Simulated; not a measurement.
**Run report: CH₆BF, molecular dynamics (part 1 of 3)**

CH₆BF, computed with RKS B3LYP-D4/def2-SVP.

It belongs to a series of runs on one base structure; here: dynamics from the highest image of the converged band. Figures and captions count atoms from 1; the log counts them from 0 in places.

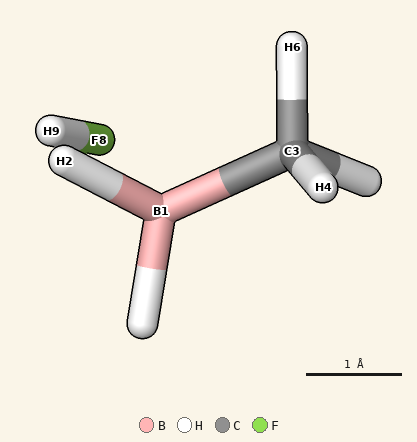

**Figure 1.** The starting structure (stick view, seen at a tilt; atoms are numbered from 1 in the order of the input).

The input:
```yaml
crystal:
  periodic: [false, false, false]
  atoms:
    - { symbol: B, position_ang: [0.042643, 0.215114, 0.032572] }
    - { symbol: H, position_ang: [0.134812, -0.154599, 1.313376] }
    - { symbol: C, position_ang: [1.378438, -0.006566, -0.758843] }
    - { symbol: H, position_ang: [1.522781, -1.082571, -0.960471] }
    - { symbol: H, position_ang: [1.323647, 0.492939, -1.741776] }
    - { symbol: H, position_ang: [2.273303, 0.364256, -0.235047] }
    - { symbol: H, position_ang: [-1.041465, -0.108451, -0.377243] }
    - { symbol: F, position_ang: [-0.076927, 1.780538, 0.598672] }
    - { symbol: H, position_ang: [0.030967, 0.901441, 1.32836] }
basis:
  gaussian: { orbitals: def2-SVP }
hamiltonian:
  xc: b3lyp
  dispersion: d4
md:
  timestep: 0.5
  n_steps: 200
  ensemble: nve
  temperature: 300.0
  initial_velocities: maxwell_boltzmann
  seed: 4201
```

Launch command:
```bash
dft run input.yaml --threads 2 --pin off --max-ram 3072MiB --backend cpu --events-out ev --progress --plain --runs-dir out
```

Output:
```
Engine: dft, aarch64-unknown-linux-gnu
Functional definition: B3LYP
  parameter a0 = 0.2
  parameter ax = 0.72
  parameter ac = 0.81
  exchange = (1 - a0 - ax)*slater_x + ax*b88_x + a0*exact_x
  correlation = (1 - ac)*vwn_rpa_c + ac*lyp_c
798 factors; integrals over basis functions are off by at most 4.2e-4 eV
mean field evaluation 1: about -4518.7322 eV, gradient 4.6e1 eV
mean field evaluation 2: about -4516.8829 eV, gradient 5.3e1 eV
mean field evaluation 4: about -4523.8072 eV, gradient 3.3e0 eV
mean field evaluation 8: about -4523.8258 eV, gradient 7.5e-2 eV
mean field -4523.82577912 eV, -166.2475310232 hartree, gradient 5.9e-5 eV, S^2 0.000000; 0 other end points of the search recorded, 0 dependent functions left out
the calculation of the forces begins
reference -4523.82598323 eV, -166.2475385242 hartree; 13, 13 occupied and 59, 59 virtual orbitals, 798 factors
md step     0: t =     0.00 fs  T =   300.0 K  F+E_penalty+E_count = -4523.97999849 eV  E_kin = 0.271446 eV  conserved = -4523.70855249 eV  (23 SCF iters)
these checks for a lower state are left out or cut short: starts, cluster_reference, orbital_swaps, neighbouring_geometries, increment
798 factors; integrals over basis functions are off by at most 4.2e-4 eV
mean field evaluation 16: about -4523.8136 eV, gradient 3.2e-3 eV
mean field -4523.81286878 eV, -166.2470565772 hartree, gradient 2.6e-5 eV, S^2 0.000000; 0 other end points of the search recorded, 0 dependent functions left out
the calculation of the forces begins
reference -4523.81307333 eV, -166.2470640941 hartree; 13, 13 occupied and 59, 59 virtual orbitals, 798 factors
md step     1: t =     0.50 fs  T =   286.5 K  F+E_penalty+E_count = -4523.96768678 eV  E_kin = 0.259254 eV  conserved = -4523.70843261 eV  (23 SCF iters, 3 dispersion substeps)
[... from here on the SCF iterations and repeated set-up lines of each step are left out, up to the last step ...]
md step     2: t =     1.00 fs  T =   249.4 K  F+E_penalty+E_count = -4523.93350621 eV  E_kin = 0.225675 eV  conserved = -4523.70783135 eV  (24 SCF iters, 3 dispersion substeps)
md step     3: t =     1.50 fs  T =   199.2 K  F+E_penalty+E_count = -4523.88717937 eV  E_kin = 0.180276 eV  conserved = -4523.70690315 eV  (24 SCF iters, 3 dispersion substeps)
md step     4: t =     2.00 fs  T =   151.7 K  F+E_penalty+E_count = -4523.84325349 eV  E_kin = 0.137234 eV  conserved = -4523.70601974 eV  (24 SCF iters, 3 dispersion substeps)
md step     5: t =     2.50 fs  T =   121.4 K  F+E_penalty+E_count = -4523.81543895 eV  E_kin = 0.109840 eV  conserved = -4523.70559889 eV  (24 SCF iters, 3 dispersion substeps)
md step     6: t =     3.00 fs  T =   115.5 K  F+E_penalty+E_count = -4523.81030581 eV  E_kin = 0.104488 eV  conserved = -4523.70581772 eV  (24 SCF iters, 3 dispersion substeps)
md step     7: t =     3.50 fs  T =   130.5 K  F+E_penalty+E_count = -4523.82458772 eV  E_kin = 0.118100 eV  conserved = -4523.70648818 eV  (24 SCF iters, 3 dispersion substeps)
md step     8: t =     4.00 fs  T =   155.5 K  F+E_penalty+E_count = -4523.84790163 eV  E_kin = 0.140678 eV  conserved = -4523.70722408 eV  (24 SCF iters, 3 dispersion substeps)
md step     9: t =     4.50 fs  T =   177.7 K  F+E_penalty+E_count = -4523.86851698 eV  E_kin = 0.160805 eV  conserved = -4523.70771216 eV  (24 SCF iters, 3 dispersion substeps)
md step    10: t =     5.00 fs  T =   188.3 K  F+E_penalty+E_count = -4523.87824960 eV  E_kin = 0.170408 eV  conserved = -4523.70784200 eV  (23 SCF iters, 3 dispersion substeps)
md step    11: t =     5.50 fs  T =   184.3 K  F+E_penalty+E_count = -4523.87442313 eV  E_kin = 0.166759 eV  conserved = -4523.70766405 eV  (23 SCF iters, 3 dispersion substeps)
md step    12: t =     6.00 fs  T =   168.0 K  F+E_penalty+E_count = -4523.85932780 eV  E_kin = 0.152035 eV  conserved = -4523.70729272 eV  (23 SCF iters, 3 dispersion substeps)
md step    13: t =     6.50 fs  T =   145.6 K  F+E_penalty+E_count = -4523.83854666 eV  E_kin = 0.131701 eV  conserved = -4523.70684518 eV  (23 SCF iters, 3 dispersion substeps)
md step    14: t =     7.00 fs  T =   124.5 K  F+E_penalty+E_count = -4523.81911718 eV  E_kin = 0.112692 eV  conserved = -4523.70642534 eV  (23 SCF iters, 3 dispersion substeps)
md step    15: t =     7.50 fs  T =   112.4 K  F+E_penalty+E_count = -4523.80784196 eV  E_kin = 0.101718 eV  conserved = -4523.70612413 eV  (24 SCF iters, 3 dispersion substeps)
md step    16: t =     8.00 fs  T =   114.7 K  F+E_penalty+E_count = -4523.80976817 eV  E_kin = 0.103758 eV  conserved = -4523.70601054 eV  (22 SCF iters, 3 dispersion substeps)
md step    17: t =     8.50 fs  T =   133.6 K  F+E_penalty+E_count = -4523.82699850 eV  E_kin = 0.120888 eV  conserved = -4523.70611054 eV  (23 SCF iters, 3 dispersion substeps)
md step    18: t =     9.00 fs  T =   167.8 K  F+E_penalty+E_count = -4523.85824790 eV  E_kin = 0.151853 eV  conserved = -4523.70639532 eV  (23 SCF iters, 3 dispersion substeps)
md step    19: t =     9.50 fs  T =   212.8 K  F+E_penalty+E_count = -4523.89934457 eV  E_kin = 0.192553 eV  conserved = -4523.70679198 eV  (24 SCF iters, 3 dispersion substeps)
md step    20: t =    10.00 fs  T =   262.2 K  F+E_penalty+E_count = -4523.94441904 eV  E_kin = 0.237216 eV  conserved = -4523.70720320 eV  (24 SCF iters, 3 dispersion substeps)
md step    21: t =    10.50 fs  T =   309.4 K  F+E_penalty+E_count = -4523.98744914 eV  E_kin = 0.279926 eV  conserved = -4523.70752275 eV  (24 SCF iters, 3 dispersion substeps)
md step    22: t =    11.00 fs  T =   349.6 K  F+E_penalty+E_count = -4524.02394317 eV  E_kin = 0.316297 eV  conserved = -4523.70764588 eV  (23 SCF iters, 3 dispersion substeps)
md step    23: t =    11.50 fs  T =   381.4 K  F+E_penalty+E_count = -4524.05255482 eV  E_kin = 0.345063 eV  conserved = -4523.70749220 eV  (24 SCF iters, 3 dispersion substeps)
md step    24: t =    12.00 fs  T =   408.0 K  F+E_penalty+E_count = -4524.07619755 eV  E_kin = 0.369135 eV  conserved = -4523.70706270 eV  (24 SCF iters, 3 dispersion substeps)
md step    25: t =    12.50 fs  T =   436.9 K  F+E_penalty+E_count = -4524.10180497 eV  E_kin = 0.395297 eV  conserved = -4523.70650823 eV  (23 SCF iters, 3 dispersion substeps)
md step    26: t =    13.00 fs  T =   477.2 K  F+E_penalty+E_count = -4524.13792614 eV  E_kin = 0.431814 eV  conserved = -4523.70611204 eV  (23 SCF iters, 3 dispersion substeps)
md step    27: t =    13.50 fs  T =   535.4 K  F+E_penalty+E_count = -4524.19056355 eV  E_kin = 0.484443 eV  conserved = -4523.70612018 eV  (23 SCF iters, 3 dispersion substeps)
md step    28: t =    14.00 fs  T =   611.2 K  F+E_penalty+E_count = -4524.25959850 eV  E_kin = 0.553063 eV  conserved = -4523.70653556 eV  (23 SCF iters, 3 dispersion substeps)
md step    29: t =    14.50 fs  T =   698.0 K  F+E_penalty+E_count = -4524.33871262 eV  E_kin = 0.631606 eV  conserved = -4523.70710675 eV  (24 SCF iters, 3 dispersion substeps)
md step    30: t =    15.00 fs  T =   786.4 K  F+E_penalty+E_count = -4524.41904810 eV  E_kin = 0.711515 eV  conserved = -4523.70753300 eV  (24 SCF iters, 3 dispersion substeps)
md step    31: t =    15.50 fs  T =   868.7 K  F+E_penalty+E_count = -4524.49370994 eV  E_kin = 0.786047 eV  conserved = -4523.70766317 eV  (24 SCF iters, 3 dispersion substeps)
md step    32: t =    16.00 fs  T =   942.4 K  F+E_penalty+E_count = -4524.56021468 eV  E_kin = 0.852682 eV  conserved = -4523.70753245 eV  (23 SCF iters, 3 dispersion substeps)
md step    33: t =    16.50 fs  T =  1009.0 K  F+E_penalty+E_count = -4524.62022369 eV  E_kin = 0.912940 eV  conserved = -4523.70728324 eV  (24 SCF iters, 3 dispersion substeps)
md step    34: t =    17.00 fs  T =  1072.6 K  F+E_penalty+E_count = -4524.67755742 eV  E_kin = 0.970493 eV  conserved = -4523.70706462 eV  (24 SCF iters, 3 dispersion substeps)
md step    35: t =    17.50 fs  T =  1137.2 K  F+E_penalty+E_count = -4524.73593862 eV  E_kin = 1.028991 eV  conserved = -4523.70694777 eV  (24 SCF iters, 3 dispersion substeps)
md step    36: t =    18.00 fs  T =  1205.7 K  F+E_penalty+E_count = -4524.79784561 eV  E_kin = 1.090962 eV  conserved = -4523.70688389 eV  (24 SCF iters, 3 dispersion substeps)
md step    37: t =    18.50 fs  T =  1280.2 K  F+E_penalty+E_count = -4524.86514167 eV  E_kin = 1.158387 eV  conserved = -4523.70675469 eV  (23 SCF iters, 3 dispersion substeps)
md step    38: t =    19.00 fs  T =  1363.8 K  F+E_penalty+E_count = -4524.94057576 eV  E_kin = 1.234027 eV  conserved = -4523.70654871 eV  (24 SCF iters, 3 dispersion substeps)
md step    39: t =    19.50 fs  T =  1460.0 K  F+E_penalty+E_count = -4525.02755417 eV  E_kin = 1.321029 eV  conserved = -4523.70652542 eV  (23 SCF iters, 3 dispersion substeps)
md step    40: t =    20.00 fs  T =  1568.4 K  F+E_penalty+E_count = -4525.12617097 eV  E_kin = 1.419121 eV  conserved = -4523.70705044 eV  (23 SCF iters, 3 dispersion substeps)
md step    41: t =    20.50 fs  T =  1680.0 K  F+E_penalty+E_count = -4525.22818667 eV  E_kin = 1.520055 eV  conserved = -4523.70813126 eV  (22 SCF iters, 3 dispersion substeps)
md step    42: t =    21.00 fs  T =  1777.2 K  F+E_penalty+E_count = -4525.31733930 eV  E_kin = 1.608069 eV  conserved = -4523.70927031 eV  (22 SCF iters, 3 dispersion substeps)
md step    43: t =    21.50 fs  T =  1842.2 K  F+E_penalty+E_count = -4525.37677433 eV  E_kin = 1.666880 eV  conserved = -4523.70989416 eV  (23 SCF iters, 3 dispersion substeps)
md step    44: t =    22.00 fs  T =  1865.5 K  F+E_penalty+E_count = -4525.39768118 eV  E_kin = 1.687922 eV  conserved = -4523.70975950 eV  (22 SCF iters, 3 dispersion substeps)
md step    45: t =    22.50 fs  T =  1850.3 K  F+E_penalty+E_count = -4525.38313363 eV  E_kin = 1.674151 eV  conserved = -4523.70898261 eV  (23 SCF iters, 3 dispersion substeps)
md step    46: t =    23.00 fs  T =  1810.7 K  F+E_penalty+E_count = -4525.34626553 eV  E_kin = 1.638362 eV  conserved = -4523.70790379 eV  (23 SCF iters, 3 dispersion substeps)
md step    47: t =    23.50 fs  T =  1765.8 K  F+E_penalty+E_count = -4525.30473877 eV  E_kin = 1.597765 eV  conserved = -4523.70697341 eV  (23 SCF iters, 3 dispersion substeps)
md step    48: t =    24.00 fs  T =  1731.9 K  F+E_penalty+E_count = -4525.27366046 eV  E_kin = 1.567055 eV  conserved = -4523.70660497 eV  (23 SCF iters, 3 dispersion substeps)
md step    49: t =    24.50 fs  T =  1715.7 K  F+E_penalty+E_count = -4525.25935732 eV  E_kin = 1.552398 eV  conserved = -4523.70695915 eV  (23 SCF iters, 3 dispersion substeps)
md step    50: t =    25.00 fs  T =  1712.1 K  F+E_penalty+E_count = -4525.25696523 eV  E_kin = 1.549173 eV  conserved = -4523.70779237 eV  (24 SCF iters, 3 dispersion substeps)
md step    51: t =    25.50 fs  T =  1708.0 K  F+E_penalty+E_count = -4525.25399506 eV  E_kin = 1.545436 eV  conserved = -4523.70855880 eV  (23 SCF iters, 3 dispersion substeps)
md step    52: t =    26.00 fs  T =  1690.8 K  F+E_penalty+E_count = -4525.23860948 eV  E_kin = 1.529888 eV  conserved = -4523.70872174 eV  (24 SCF iters, 3 dispersion substeps)
md step    53: t =    26.50 fs  T =  1657.6 K  F+E_penalty+E_count = -4525.20789182 eV  E_kin = 1.499809 eV  conserved = -4523.70808296 eV  (24 SCF iters, 3 dispersion substeps)
md step    54: t =    27.00 fs  T =  1617.9 K  F+E_penalty+E_count = -4525.17090163 eV  E_kin = 1.463933 eV  conserved = -4523.70696901 eV  (23 SCF iters, 3 dispersion substeps)
md step    55: t =    27.50 fs  T =  1589.0 K  F+E_penalty+E_count = -4525.14384111 eV  E_kin = 1.437783 eV  conserved = -4523.70605778 eV  (23 SCF iters, 3 dispersion substeps)
md step    56: t =    28.00 fs  T =  1585.3 K  F+E_penalty+E_count = -4525.14019691 eV  E_kin = 1.434382 eV  conserved = -4523.70581507 eV  (23 SCF iters, 3 dispersion substeps)
md step    57: t =    28.50 fs  T =  1611.1 K  F+E_penalty+E_count = -4525.16390953 eV  E_kin = 1.457786 eV  conserved = -4523.70612379 eV  (23 SCF iters, 3 dispersion substeps)
md step    58: t =    29.00 fs  T =  1662.4 K  F+E_penalty+E_count = -4525.21072581 eV  E_kin = 1.504154 eV  conserved = -4523.70657201 eV  (23 SCF iters, 3 dispersion substeps)
md step    59: t =    29.50 fs  T =  1731.9 K  F+E_penalty+E_count = -4525.27396432 eV  E_kin = 1.567042 eV  conserved = -4523.70692223 eV  (23 SCF iters, 3 dispersion substeps)
md step    60: t =    30.00 fs  T =  1813.5 K  F+E_penalty+E_count = -4525.34811507 eV  E_kin = 1.640912 eV  conserved = -4523.70720315 eV  (24 SCF iters, 3 dispersion substeps)
md step    61: t =    30.50 fs  T =  1902.1 K  F+E_penalty+E_count = -4525.42856495 eV  E_kin = 1.721028 eV  conserved = -4523.70753672 eV  (23 SCF iters, 3 dispersion substeps)
md step    62: t =    31.00 fs  T =  1991.3 K  F+E_penalty+E_count = -4525.50975202 eV  E_kin = 1.801759 eV  conserved = -4523.70799307 eV  (24 SCF iters, 3 dispersion substeps)
md step    63: t =    31.50 fs  T =  2072.8 K  F+E_penalty+E_count = -4525.58409698 eV  E_kin = 1.875541 eV  conserved = -4523.70855561 eV  (23 SCF iters, 3 dispersion substeps)
md step    64: t =    32.00 fs  T =  2136.6 K  F+E_penalty+E_count = -4525.64241689 eV  E_kin = 1.933278 eV  conserved = -4523.70913937 eV  (24 SCF iters, 3 dispersion substeps)
md step    65: t =    32.50 fs  T =  2172.6 K  F+E_penalty+E_count = -4525.67538795 eV  E_kin = 1.965800 eV  conserved = -4523.70958844 eV  (23 SCF iters, 3 dispersion substeps)
md step    66: t =    33.00 fs  T =  2173.2 K  F+E_penalty+E_count = -4525.67598088 eV  E_kin = 1.966319 eV  conserved = -4523.70966218 eV  (24 SCF iters, 3 dispersion substeps)
md step    67: t =    33.50 fs  T =  2137.4 K  F+E_penalty+E_count = -4525.64311806 eV  E_kin = 1.933991 eV  conserved = -4523.70912687 eV  (24 SCF iters, 3 dispersion substeps)
md step    68: t =    34.00 fs  T =  2074.6 K  F+E_penalty+E_count = -4525.58511389 eV  E_kin = 1.877139 eV  conserved = -4523.70797522 eV  (24 SCF iters, 3 dispersion substeps)
md step    69: t =    34.50 fs  T =  2003.5 K  F+E_penalty+E_count = -4525.51946526 eV  E_kin = 1.812831 eV  conserved = -4523.70663413 eV  (23 SCF iters, 3 dispersion substeps)
md step    70: t =    35.00 fs  T =  1945.5 K  F+E_penalty+E_count = -4525.46615018 eV  E_kin = 1.760294 eV  conserved = -4523.70585583 eV  (23 SCF iters, 3 dispersion substeps)
md step    71: t =    35.50 fs  T =  1912.4 K  F+E_penalty+E_count = -4525.43650815 eV  E_kin = 1.730369 eV  conserved = -4523.70613892 eV  (23 SCF iters, 3 dispersion substeps)
md step    72: t =    36.00 fs  T =  1899.7 K  F+E_penalty+E_count = -4525.42613321 eV  E_kin = 1.718931 eV  conserved = -4523.70720196 eV  (23 SCF iters, 3 dispersion substeps)
md step    73: t =    36.50 fs  T =  1890.7 K  F+E_penalty+E_count = -4525.41898128 eV  E_kin = 1.710750 eV  conserved = -4523.70823151 eV  (23 SCF iters, 3 dispersion substeps)
md step    74: t =    37.00 fs  T =  1868.5 K  F+E_penalty+E_count = -4525.39924164 eV  E_kin = 1.690633 eV  conserved = -4523.70860855 eV  (23 SCF iters, 3 dispersion substeps)
md step    75: t =    37.50 fs  T =  1826.3 K  F+E_penalty+E_count = -4525.36075983 eV  E_kin = 1.652501 eV  conserved = -4523.70825902 eV  (24 SCF iters, 3 dispersion substeps)
md step    76: t =    38.00 fs  T =  1769.5 K  F+E_penalty+E_count = -4525.30857916 eV  E_kin = 1.601103 eV  conserved = -4523.70747642 eV  (24 SCF iters, 3 dispersion substeps)
md step    77: t =    38.50 fs  T =  1710.9 K  F+E_penalty+E_count = -4525.25467535 eV  E_kin = 1.548044 eV  conserved = -4523.70663110 eV  (24 SCF iters, 3 dispersion substeps)
md step    78: t =    39.00 fs  T =  1664.6 K  F+E_penalty+E_count = -4525.21217526 eV  E_kin = 1.506160 eV  conserved = -4523.70601556 eV  (24 SCF iters, 3 dispersion substeps)
md step    79: t =    39.50 fs  T =  1641.1 K  F+E_penalty+E_count = -4525.19070330 eV  E_kin = 1.484898 eV  conserved = -4523.70580491 eV  (24 SCF iters, 3 dispersion substeps)
md step    80: t =    40.00 fs  T =  1644.0 K  F+E_penalty+E_count = -4525.19358421 eV  E_kin = 1.487543 eV  conserved = -4523.70604159 eV  (27 SCF iters, 3 dispersion substeps)
md step    81: t =    40.50 fs  T =  1669.4 K  F+E_penalty+E_count = -4525.21710772 eV  E_kin = 1.510499 eV  conserved = -4523.70660850 eV  (25 SCF iters, 3 dispersion substeps)
md step    82: t =    41.00 fs  T =  1707.6 K  F+E_penalty+E_count = -4525.25234829 eV  E_kin = 1.545113 eV  conserved = -4523.70723489 eV  (27 SCF iters, 3 dispersion substeps)
md step    83: t =    41.50 fs  T =  1748.2 K  F+E_penalty+E_count = -4525.28941563 eV  E_kin = 1.581809 eV  conserved = -4523.70760685 eV  (27 SCF iters, 3 dispersion substeps)
md step    84: t =    42.00 fs  T =  1784.5 K  F+E_penalty+E_count = -4525.32223252 eV  E_kin = 1.614639 eV  conserved = -4523.70759365 eV  (27 SCF iters, 3 dispersion substeps)
md step    85: t =    42.50 fs  T =  1815.8 K  F+E_penalty+E_count = -4525.35041418 eV  E_kin = 1.642993 eV  conserved = -4523.70742120 eV  (27 SCF iters, 3 dispersion substeps)
md step    86: t =    43.00 fs  T =  1844.0 K  F+E_penalty+E_count = -4525.37597120 eV  E_kin = 1.668481 eV  conserved = -4523.70749050 eV  (27 SCF iters, 3 dispersion substeps)
md step    87: t =    43.50 fs  T =  1867.6 K  F+E_penalty+E_count = -4525.39772916 eV  E_kin = 1.689852 eV  conserved = -4523.70787730 eV  (27 SCF iters, 3 dispersion substeps)
```

Time and hardware: the B3LYP-D4/def2-SVP dynamics run behind this (9 atoms in its input) took 2.4 min on 2 threads of Arm Neoverse V2, with a peak memory of 0.13 GiB. The host was shared with other jobs. The program was a development build.
